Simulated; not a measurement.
# How settings change the result for random alloy of the diamond Si-Ge line, x = 0.375 (64 atoms), part 3 of 4

Aim: see how far forces, energy, pressure and gap of random alloy of the diamond Si-Ge line, x = 0.375 (64 atoms) move when the settings change, and what each change costs. A setting counts as converged where the r.m.s. difference of forces stays under 1 % of the r.m.s. force.

Kohn-Sham DFT, PBE, PAW (set soft_2), plane waves.

The cell: 24 Ge and 40 Si. The host structure and its lattice constant were typed by rule, without a check against the phase diagram. Only the Γ point is sampled in the main run, in a cell whose shortest periodic width is 11 Å.

So far. Step 4 (Functional HSE06): Forces differ from the reference by 24 meV/Å r.m.s., 6.3 % of their size; the pressure by -1.9 GPa and the gap by +0.63 eV. It took 4.7 min and 22 cycles; the reference's time can't be set against it, since the two runs asked for unlike analyses. Step 5 (JTH PAW set (1080 eV)): Forces differ from the reference by 5.1 meV/Å r.m.s., 1.3 % of their size; the gap by +0.0073 eV.

## (6) Functional HSE06

HSE06 mixes in a quarter of exact exchange at short range, which counters self-interaction, at a higher cost.

This step: Kohn-Sham DFT, HSE06, PAW (set soft_2), plane waves.

input.yaml reads:

```yaml
crystal:
  lattice:
    - [11.15625, 0.0, 0.0]
    - [0.0, 11.15625, 0.0]
    - [0.0, 0.0, 11.15625]
  atoms:
    [... the 64 atom lines of step 2 ...]
kpoints:
  mp_grid: { grid: [1, 1, 1] }
hamiltonian:
  xc: hse06
scf:
  occupations: { method: fixed }
output:
  forces: true
  stress: true
  populations: true
  dos:
    method: { smearing: { sigma: 0.1 } }
    de: 0.1
    projected: { site_lists: { Ge: [Ge], Si: [Si] } }
  eigenvalues: true
```

Started as:

```bash
dft run input.yaml --threads 4 --pin off --max-ram 8192MiB --backend cpu --events-out ev --progress --plain --runs-dir out
```

Numbers of over 12 decimals in the logs are rounded to 6 here.

Output:

```text
[...]
Crystal: 64 atoms, lattice volume = 1388.528 Å³
Basis set: ecut = 420 eV, 27201 PW (Γ), exchange–correlation on 150×150×150 points (8 copies of the dense FFT grid, shifted against one another)
Bands: 312, of which v1, the nominal top of the filled ones, is band 248 counted from 1 (247 counted from 0)
Symmetry: 1 space group operations
[...]
k-points: 1
[...]
SCF iter   1: F=—  HF=-128502.637078 eV  |F-HF|=—  |Δ(HF+E_count)|=         —  Δρ=1.61e-3  dr2=5.83e-2  ethr=1.77e-3  ⟨swp⟩=16.0  Hψ=1615  notcnv=0
[...]
SCF iter   6: F=—  HF=-128502.657368 eV  |F-HF|=—  |Δ(HF+E_count)|=   2.20e-5  Δρ=5.60e-5  dr2=3.46e-5  ethr=2.83e-8  ⟨swp⟩=5.0  Hψ=916  notcnv=0
SCF iter   7: F=-128502.657379 eV  HF=-128502.657389 eV  |F-HF|=9.51e-6  |Δ(HF+E_count)|=   2.12e-5  Δρ=2.80e-5  dr2=2.26e-5  ethr=6.97e-9  ⟨swp⟩=4.0  Hψ=866  notcnv=0
SCF 1 stopped early in 7 iterations: F = -128502.657379 eV  dr2 = 2.26e-5
[...]
Frozen-core exchange: fock
SCF iter   1: F=—  HF=-128543.900645 eV  |F-HF|=—  |Δ(HF+E_count)|=         —  Δρ=7.90e-3  dr2=3.57e-1  ethr=4.56e-8  ⟨swp⟩=12.0  Hψ=2057  notcnv=0
[...]
SCF iter   7: F=—  HF=-128543.805818 eV  |F-HF|=—  |Δ(HF+E_count)|=   4.81e-3  Δρ=1.62e-4  dr2=1.23e-3  ethr=4.56e-8  ⟨swp⟩=5.0  Hψ=1210  notcnv=0
SCF iter   8: F=-128543.805537 eV  HF=-128543.805557 eV  |F-HF|=2.03e-5  |Δ(HF+E_count)|=   2.61e-4  Δρ=3.30e-5  dr2=4.62e-5  ethr=4.56e-8  ⟨swp⟩=4.0  Hψ=875  notcnv=0
SCF 2 stopped early in 8 iterations: F = -128543.805537 eV  dr2 = 4.62e-5
[...]
hybrid outer 1: dexx = +2.036e-1 eV, tail = 4.66e-4 eV
[...]
Frozen-core exchange: fock
SCF iter   1: F=—  HF=-128543.808591 eV  |F-HF|=—  |Δ(HF+E_count)|=         —  Δρ=4.61e-5  dr2=3.93e-5  ethr=4.70e-7  ⟨swp⟩=4.0  Hψ=746  notcnv=0
[...]
SCF iter   6: F=—  HF=-128543.808595 eV  |F-HF|=—  |Δ(HF+E_count)|=   1.56e-7  Δρ=1.03e-6  dr2=1.63e-8  ethr=7.75e-12  ⟨swp⟩=6.0  Hψ=1041  notcnv=0  defer=18
SCF iter   7: F=-128543.808595 eV  HF=-128543.808595 eV  |F-HF|=2.92e-9  |Δ(HF+E_count)|=   5.59e-9  Δρ=3.18e-7  dr2=3.99e-9  ethr=3.09e-12  ⟨swp⟩=7.0  Hψ=809  notcnv=0
SCF 3 converged in 7 iterations: F = -128543.808595 eV  dr2 = 3.99e-9
[...]
Free energy (F): -128543.808596 eV
Frozen-core exchange: fock
[...]
Internal energy: -128543.808596 eV  (E = F + TS)
E sigma→0 (E₀):  -128543.808596 eV
Fermi energy:    6.536983 eV
[...]
Σ components = -128543.808596   (vs F -128543.808596, Δ=0.00e0)
--- Forces (eV/Å), atoms counted from 1 ---
  atom   1  Ge    -0.98061585     0.52122450     0.20454422
  atom   2  Si     0.75353376    -0.43925522     0.69091965
  atom   3  Ge    -0.55818285    -0.15072442    -0.43389215
  atom   4  Ge     0.29499836     0.13890066     0.86519057
[...]
atom  64  Si    -0.24660532     0.11295153    -0.25798111
  max |Σ_I F_I| component: 1.74e-4 eV/Å
--- Stress (GPa, compression-positive) ---
       -1.865190       0.156691      -0.115663
        0.156691      -1.849981       0.189466
       -0.115663       0.189466      -1.855263
  P = ⅓ Tr σ = -1.8568 GPa (-18.568 kbar)
--- Band table (eV) ---
[...]
--- Löwdin populations: 64 sites ---
  site symbol       q [e]
     0     Ge     14.0263
     1     Si      3.9131
     2     Ge     14.0043
[...]
63     Si      3.9535
  spilling = 0.004041 (of n_electrons = 496.000000)
```

Run time: 4.6 min. Hardware: 4 threads of Arm Neoverse V2, shared host; peak memory 3.6 GiB; 17 min of CPU time.

Forces differ from the reference by 24 meV/Å r.m.s., 6.3 % of their size; the pressure by -1.9 GPa and the gap by +0.63 eV. It took 4.6 min and 22 cycles; the reference's time can't be set against it, since the two runs asked for unlike analyses.

Read from the output:

```yaml
free_energy: -128543.8086 eV
free_energy_per_atom: -2008.4970 eV/atom
scf_cycles: 22
pressure: -1.857 GPa
r_m_s_force_component: 0.3854 eV/Å
longest_force: 1.69 eV/Å
fermi_energy: 6.537 eV
spacing_of_highest_filled_and_lowest_empty_level: 1.16 eV
spilling_of_the_projection: 0.004041
```

Length of the force by element:

| element | coordination | atoms | mean length of the force (eV/Å) | spread | least | most |
| --- | --- | --- | --- | --- | --- | --- |
| Ge | all | 24 | 0.674 | 0.376 | 0.129 | 1.69 |
| Si | all | 40 | 0.553 | 0.223 | 0.0988 | 1.11 |

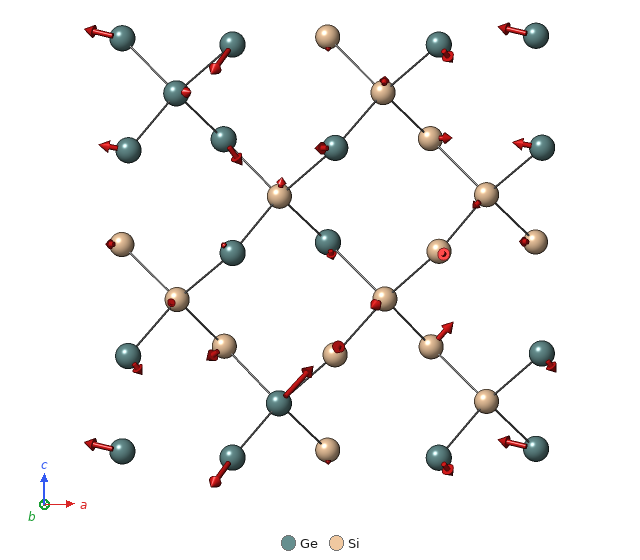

Forces as arrows; the longest in the cell is 1.69 eV/Å. Drawn is a slice 5 Å thick, seen along the normal of the ac plane. Bonds to atoms that aren't drawn are left out.

Löwdin charges by element (they lack the spilled electrons, 0.031 e an atom on average):

| element | coordination | atoms | mean charge (e) | spread | least | most |
| --- | --- | --- | --- | --- | --- | --- |
| Ge | all | 24 | -0.0183 | 0.0193 | -0.0477 | 0.0385 |
| Si | all | 40 | 0.0611 | 0.0174 | 0.029 | 0.106 |

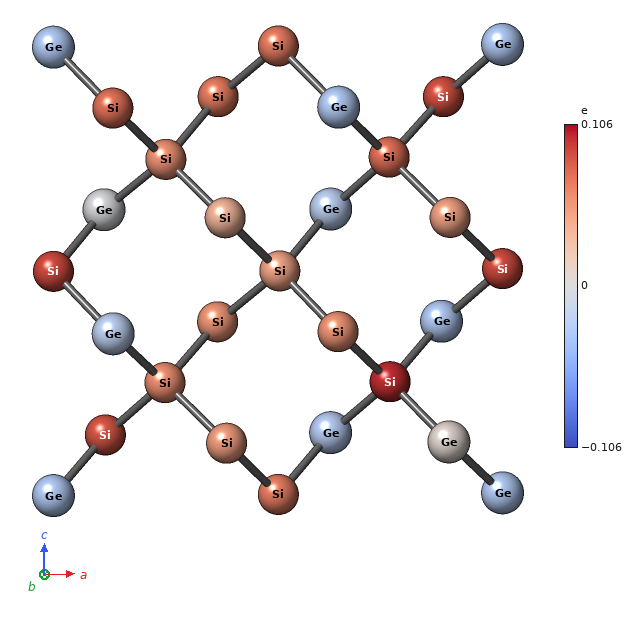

Atoms coloured by Löwdin charge. Drawn is a slice 5 Å thick, seen along the normal of the ac plane.

Charge against the make-up of the first shell:

| Ge neighbours of Ge | atoms | mean charge (e) |
| --- | --- | --- |
| 0 | 3 | -0.045 |
| 1 | 14 | -0.025 |
| 2 | 4 | -0.003 |
| 3 | 2 | 0.012 |
| 4 | 1 | 0.038 |

Density of states as counts of states in windows of 1 eV (from the Fermi level), total and the larger projections:

| from (eV) | to (eV) | total | Si p | Ge p | Si s | Ge s |
| --- | --- | --- | --- | --- | --- | --- |
| -10 | -9 | 13.1 | 3.1 | 1.8 | 3.2 | 5.0 |
| -9 | -8 | 23.0 | 5.3 | 3.4 | 11.1 | 3.1 |
| -8 | -7 | 7.9 | 3.3 | 2.1 | 1.7 | 0.6 |
| -7 | -6 | 24.0 | 7.9 | 4.8 | 7.5 | 3.6 |
| -6 | -5 | 0.0 | 0.0 | 0.0 | 0.0 | 0.0 |
| -5 | -4 | 51.5 | 27.7 | 16.8 | 4.3 | 2.2 |
| -4 | -3 | 20.5 | 12.7 | 7.1 | 0.5 | 0.1 |
| -3 | -2 | 22.6 | 14.2 | 8.1 | 0.0 | 0.0 |
| -2 | -1 | 41.5 | 25.3 | 15.7 | 0.0 | 0.0 |
| -1 | 0 | 5.3 | 3.1 | 2.1 | 0.0 | 0.0 |
| 0 | 1 | 0.8 | 0.4 | 0.3 | 0.0 | 0.0 |
| 1 | 2 | 31.9 | 11.4 | 5.8 | 7.1 | 4.5 |
| 2 | 3 | 20.6 | 8.3 | 3.8 | 3.8 | 2.4 |
| 3 | 4 | 24.8 | 8.9 | 5.3 | 3.2 | 1.5 |
| 4 | 5 | 22.1 | 9.8 | 5.2 | 0.1 | 0.1 |

With fixed occupations the program's Fermi level is the highest filled level; weight inside the gap is the broadening of levels at its edges.

Between -26 and -10 eV lie 46 more states.

The stored curve holds about 256 of the 496 electrons; the rest, give or take the few that broadening carries across the Fermi level, lie in deeper levels below its range.

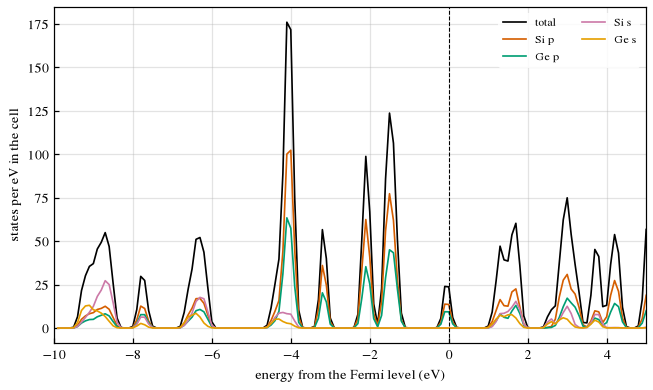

Total and projected density of states, with the broadening of the input.

The levels nearest the highest filled one (over half full), pooled over k-points and spins:

| level less the highest filled one (eV) | occupation |
| --- | --- |
| -1.34 | 2 |
| -1.33 | 2 |
| -1.32 | 2 |
| -0.0766 | 2 |
| -0.0702 | 2 |
| 0 | 2 |
| 1.16 | 0 |
| 1.27 | 0 |
| 1.30 | 0 |
| 1.31 | 0 |
| 1.33 | 0 |
| 1.40 | 0 |

## (7) Cutoff 350 eV

The basis is cut, and this run measures the price in accuracy. It goes from 420 to 350 eV.

This step: Kohn-Sham DFT, PBE, PAW (set soft_2), plane waves.

input.yaml, the sections that differ from step 6:

```yaml
hamiltonian:
  xc: pbe
output:
  forces: true
  stress: true
  populations: intrinsic
  dos:
    method: { smearing: { sigma: 0.08 } }
    de: 0.1
    projected: { site_lists: { Ge: [Ge], Si: [Si] } }
  eigenvalues: true
basis:
  ecutwfc: "350 eV"
# crystal, kpoints, scf: as in step 6
```

Output:

```text
Warning: basis.ecutwfc = 350 eV is below the records' recommended 420 eV, and the density's cutoff is lower with it unless basis.ecutrho_ratio is high enough to keep the records' density cutoff: compare with a run at a higher cutoff
[...]
Crystal: 64 atoms, lattice volume = 1388.528 Å³
Basis set: ecut = 350 eV, 20479 PW (Γ), exchange–correlation on 144×144×144 points (8 copies of the dense FFT grid, shifted against one another)
Bands: 312, of which v1, the nominal top of the filled ones, is band 248 counted from 1 (247 counted from 0)
Symmetry: 1 space group operations
[...]
k-points: 1
[...]
SCF iter   1: F=—  HF=-128502.348558 eV  |F-HF|=—  |Δ(HF+E_count)|=         —  Δρ=1.96e-3  dr2=7.44e-2  ethr=1.77e-3  ⟨swp⟩=5.0  Hψ=1028  notcnv=0  defer=55
[...]
SCF iter   7: F=—  HF=-128502.330397 eV  |F-HF|=—  |Δ(HF+E_count)|=   3.03e-6  Δρ=6.31e-6  dr2=4.17e-7  ethr=1.27e-9  ⟨swp⟩=2.0  Hψ=505  notcnv=0  defer=55
SCF iter   8: F=-128502.330398 eV  HF=-128502.330398 eV  |F-HF|=1.14e-7  |Δ(HF+E_count)|=   3.81e-7  Δρ=1.56e-6  dr2=3.09e-8  ethr=2.02e-11  ⟨swp⟩=18.0  Hψ=2024  notcnv=0
SCF 1 converged in 8 iterations: F = -128502.330398 eV  dr2 = 3.09e-8
[...]
SCF converged after 8 iterations
Free energy (F): -128502.330398 eV
[...]
Internal energy: -128502.330398 eV  (E = F + TS)
E sigma→0 (E₀):  -128502.330398 eV
Fermi energy:    6.902704 eV
[...]
Σ components = -128502.330398   (vs F -128502.330398, Δ=0.00e0)
--- Forces (eV/Å), atoms counted from 1 ---
  atom   1  Ge    -0.95516653     0.51776728     0.22574779
  atom   2  Si     0.73378901    -0.43568317     0.67218270
  atom   3  Ge    -0.52310652    -0.21031950    -0.40854026
  atom   4  Ge     0.30854438     0.16758415     0.83714056
[...]
atom  64  Si    -0.26689371     0.14207308    -0.26245906
  max |Σ_I F_I| component: 2.75e-6 eV/Å
--- Stress (GPa, compression-positive) ---
        0.080024       0.154276      -0.113931
        0.154276       0.092150       0.188903
       -0.113931       0.188903       0.087439
  P = ⅓ Tr σ = 0.0865 GPa (0.865 kbar)
--- Band table (eV) ---
[...]
--- intrinsic populations: 64 sites ---
  site symbol       q [e]
     0     Ge     14.0607
     1     Si      3.9380
     2     Ge     14.0349
[...]
63     Si      3.9866
  spilling = 0.000000 (of n_electrons = 496.000000)
```

Run time: 14 s. Hardware: 4 threads; peak memory 1.2 GiB; 51 s of CPU time.

The program notes that the cutoff lies under the one recommended for these potentials.

Forces differ from the reference by 0.52 meV/Å r.m.s., 0.14 % of their size, well within a tolerance of 1 %; the energy by +6.3 meV/atom.

## (8) Cutoff 600 eV

A higher cutoff tests whether the basis of the reference is converged. It goes from 420 to 600 eV.

input.yaml, the sections that differ from step 7:

```yaml
output:
  forces: true
  stress: true
  populations: true
  dos:
    method: { smearing: { sigma: 0.15 } }
    de: 0.1
    projected: { site_lists: { Ge: [Ge], Si: [Si] } }
  eigenvalues: true
basis:
  ecutwfc: "600 eV"
# crystal, kpoints, hamiltonian, scf: as in step 7
```

Output:

```text
[...]
Crystal: 64 atoms, lattice volume = 1388.528 Å³
Basis set: ecut = 600 eV, 46297 PW (Γ), exchange–correlation on 180×180×180 points (8 copies of the dense FFT grid, shifted against one another)
Bands: 312, of which v1, the nominal top of the filled ones, is band 248 counted from 1 (247 counted from 0)
Symmetry: 1 space group operations
[...]
k-points: 1
[...]
SCF iter   1: F=—  HF=-128502.789359 eV  |F-HF|=—  |Δ(HF+E_count)|=         —  Δρ=1.91e-3  dr2=7.57e-2  ethr=1.77e-3  ⟨swp⟩=5.0  Hψ=1028  notcnv=0  defer=59
[...]
SCF iter   7: F=—  HF=-128502.766483 eV  |F-HF|=—  |Δ(HF+E_count)|=   4.98e-6  Δρ=5.70e-6  dr2=3.60e-7  ethr=4.64e-10  ⟨swp⟩=2.0  Hψ=505  notcnv=0  defer=55
SCF iter   8: F=-128502.766483 eV  HF=-128502.766483 eV  |F-HF|=7.10e-8  |Δ(HF+E_count)|=   2.49e-7  Δρ=1.30e-6  dr2=1.93e-8  ethr=2.02e-11  ⟨swp⟩=20.0  Hψ=2096  notcnv=0
SCF 1 converged in 8 iterations: F = -128502.766483 eV  dr2 = 1.93e-8
[...]
SCF converged after 8 iterations
Free energy (F): -128502.766483 eV
[...]
Internal energy: -128502.766483 eV  (E = F + TS)
E sigma→0 (E₀):  -128502.766483 eV
Fermi energy:    6.901464 eV
[...]
Σ components = -128502.766483   (vs F -128502.766483, Δ=0.00e0)
--- Forces (eV/Å), atoms counted from 1 ---
  atom   1  Ge    -0.95593117     0.51812328     0.22593869
  atom   2  Si     0.73467392    -0.43617311     0.67303113
  atom   3  Ge    -0.52386143    -0.20991922    -0.40925856
  atom   4  Ge     0.30858876     0.16765343     0.83764127
[...]
atom  64  Si    -0.26726758     0.14189059    -0.26293210
  max |Σ_I F_I| component: 3.01e-6 eV/Å
--- Stress (GPa, compression-positive) ---
        0.086154       0.154326      -0.113838
        0.154326       0.097984       0.189095
       -0.113838       0.189095       0.093241
  P = ⅓ Tr σ = 0.0925 GPa (0.925 kbar)
--- Band table (eV) ---
[...]
--- Löwdin populations: 64 sites ---
  site symbol       q [e]
     0     Ge     14.0318
     1     Si      3.9113
     2     Ge     14.0072
[...]
63     Si      3.9556
  spilling = 0.003812 (of n_electrons = 496.000000)
```

The job ended after 26 s (4 threads; peak memory 2.4 GiB).

Forces differ from the reference by 0.061 meV/Å r.m.s., 0.016 % of their size, well within a tolerance of 1 %; the energy by -0.55 meV/atom.

## (9) Other settings

Changed here: crystal.symmetry.detect = false, hamiltonian.pseudopotentials.kind = "paw" and hamiltonian.pseudopotentials.source = "jth".

This step: Kohn-Sham DFT, PBE, PAW (jth set), plane waves.

input.yaml, as its differences from that of step 8:

```diff
@@ -7,2 +7,3 @@
     [... the 64 atom lines of step 2 ...]
+  symmetry: { detect: false }
 kpoints:
@@ -11,2 +12,3 @@
   xc: pbe
+  pseudopotentials: { kind: paw, source: jth }
 scf:
@@ -18,3 +20,3 @@
   dos:
-    method: { smearing: { sigma: 0.15 } }
+    method: { smearing: { sigma: 0.1 } }
     de: 0.1
@@ -22,3 +24 @@
   eigenvalues: true
-basis:
-  ecutwfc: "600 eV"
```

Output:

```text
[...]
Crystal: 64 atoms, lattice volume = 1388.528 Å³
Basis set: ecut = 1080 eV, 111875 PW (Γ), exchange–correlation on 300×300×300 points (8 copies of the dense FFT grid, shifted against one another)
Bands: 312, of which v1, the nominal top of the filled ones, is band 248 counted from 1 (247 counted from 0)
Symmetry: 1 space group operations
k-points: 1
[...]
SCF iter   1: F=—  HF=-128460.079625 eV  |F-HF|=—  |Δ(HF+E_count)|=         —  Δρ=4.24e-2  dr2=2.45e1  ethr=3.10e-3  ⟨swp⟩=6.0  Hψ=1506  notcnv=0  defer=55
[...]
SCF iter   9: F=—  HF=-128455.368280 eV  |F-HF|=—  |Δ(HF+E_count)|=   1.37e-6  Δρ=4.15e-6  dr2=2.12e-7  ethr=5.35e-10  ⟨swp⟩=2.0  Hψ=505  notcnv=0  defer=62
SCF iter  10: F=-128455.368280 eV  HF=-128455.368280 eV  |F-HF|=8.56e-8  |Δ(HF+E_count)|=   2.23e-7  Δρ=1.29e-6  dr2=1.90e-8  ethr=2.02e-11  ⟨swp⟩=28.0  Hψ=3357  notcnv=0
SCF 1 converged in 10 iterations: F = -128455.368280 eV  dr2 = 1.90e-8
[...]
SCF converged after 10 iterations
Free energy (F): -128455.368280 eV
[...]
Internal energy: -128455.368280 eV  (E = F + TS)
E sigma→0 (E₀):  -128455.368280 eV
Fermi energy:    7.700693 eV
[...]
Σ components = -128455.368280   (vs F -128455.368280, Δ=0.00e0)
--- Forces (eV/Å), atoms counted from 1 ---
  atom   1  Ge    -0.96270306     0.52586018     0.23378252
  atom   2  Si     0.73758123    -0.43942865     0.67650424
  atom   3  Ge    -0.52494703    -0.22238449    -0.41048158
  atom   4  Ge     0.31605553     0.17425099     0.84464457
[...]
atom  64  Si    -0.27077199     0.14572697    -0.26759777
  max |Σ_I F_I| component: 5.77e-6 eV/Å
--- Stress (GPa, compression-positive) ---
        0.075072       0.155926      -0.113677
        0.155926       0.087425       0.188860
       -0.113677       0.188860       0.082697
  P = ⅓ Tr σ = 0.0817 GPa (0.817 kbar)
--- Band table (eV) ---
[...]
--- Löwdin populations: 64 sites ---
  site symbol       q [e]
     0     Ge     14.0816
     1     Si      3.8635
     2     Ge     14.0414
[...]
63     Si      3.9425
  spilling = 0.003517 (of n_electrons = 496.000000)
```

It took 69 s on 4 threads; peak memory 7.1 GiB.

Forces differ from the reference by 5.1 meV/Å r.m.s., 1.3 % of their size; the gap by +0.0073 eV. It took 69 s and 10 cycles; the reference's time can't be set against it, since the two runs asked for unlike analyses.

## (10) What each setting buys

Differences are against the plane-wave reference (Kohn-Sham DFT, PBE, PAW (set soft_2), plane waves), whose r.m.s. force component is 0.381 eV/Å. Energies are set beside the reference only for runs with its functional, potentials and electron count. The program adds a Pulay correction for the finite basis to its stress, so pressure follows the cutoff otherwise than in a code without one. Times are for 4 threads of Arm Neoverse V2, shared host. The reference's time includes ELF and grids, which some other runs skip.

| run | Δ force, r.m.s. (meV/Å) | share of r.m.s. force (%) | Δ energy (meV/atom) | Δ pressure (GPa) | Δ gap (eV) | cycles | time | host memory (GiB) |
| --- | --- | --- | --- | --- | --- | --- | --- | --- |
| reference | - | - | - | - | - | 8 | 19 s | 1.5 |
| k-mesh 2×2×2 | 10.3 | 2.69 | -111 | -0.441 | 0.0115 | 8 | 2.8 min | 5.9 |
| functional HSE06 | 24.0 | 6.30 | - | -1.95 | 0.628 | 22 | 4.7 min | 3.6 |
| JTH PAW set (1080 eV) | 5.11 | 1.34 | - | -0.0109 | 0.0073 | 10 | 72 s | 7.1 |
| functional HSE06 | 24.0 | 6.30 | - | -1.95 | 0.628 | 22 | 4.6 min | 3.6 |
| cutoff 350 eV | 0.524 | 0.138 | 6.26 | -0.0061 | -7.0e-4 | 8 | 14 s | 1.2 |
| cutoff 600 eV | 0.061 | 0.016 | -0.554 | -2.0e-4 | 0 | 8 | 26 s | 2.4 |
| crystal.symmetry.detect = false, hamiltonian.pseudopotentials.kind = "paw" and hamiltonian.pseudopotentials.source = "jth" | 5.11 | 1.34 | - | -0.0109 | 0.0073 | 10 | 69 s | 7.1 |

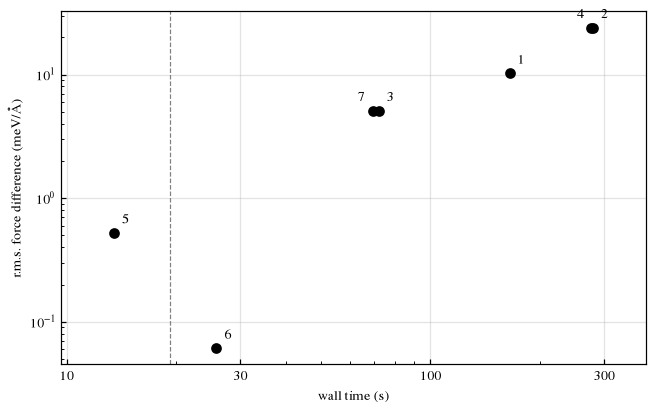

Force difference from the reference against wall time; the dashed line marks the reference's time. Points: 1 k-mesh 2×2×2; 2 functional HSE06; 3 JTH PAW set (1080 eV); 4 functional HSE06; 5 cutoff 350 eV; 6 cutoff 600 eV; 7 crystal.symmetry.detect = false, hamiltonian.pseudopotentials.kind = "paw" and hamiltonian.pseudopotentials.source = "jth".

(Part 3 of 4 ends here.)

[Logs are printed without paths, hosts, clocks, repeated set-up lines and the standing remarks that a program may print on its own settings, such as how far it seeks lower states.]

[Hosts, paths, dates, database ids (printed as entryN), source tags and the programs' standing remarks are cut or masked in the printed files.]
